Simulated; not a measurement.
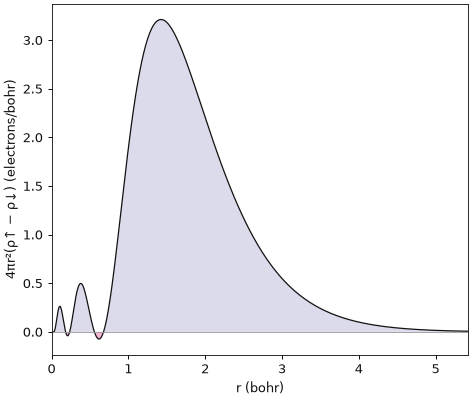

Re with charge +1.75; electrons: [Xe] 4f14 5d5.25 (5d: 5 up, 0.25 down). Theory: scalar-relativistic Kohn-Sham, PBE, spin-polarised, spherical densities, finite nucleus (computed with the in-house radial solver).

```
Z 75
configuration [Xe] 4f14 5d5 5d0.25
relativity scalar-relativistic
functional pbe,pbe
spin polarised
nucleus finite rms 5.3698 fm
c 137.035999084
```

Launched within a batch that task.json describes:
```bash
python run_ks.py task.json out
```

The plot shows the radial spin density.

Q: Describe it and give its main numbers.

Answer: The curve integrates to 4.75 unpaired electrons, held by 5d (+4.75). Its largest value, 3.21 electrons/bohr, lies near r = 1.4 bohr. Regions of the opposite sign hold 0.0072 electrons in all, from the polarisation of filled shells.

Cost: the run behind this took 0.37 s of wall time on one thread of Arm Neoverse N1. The host was shared with other jobs, which can slow a run.
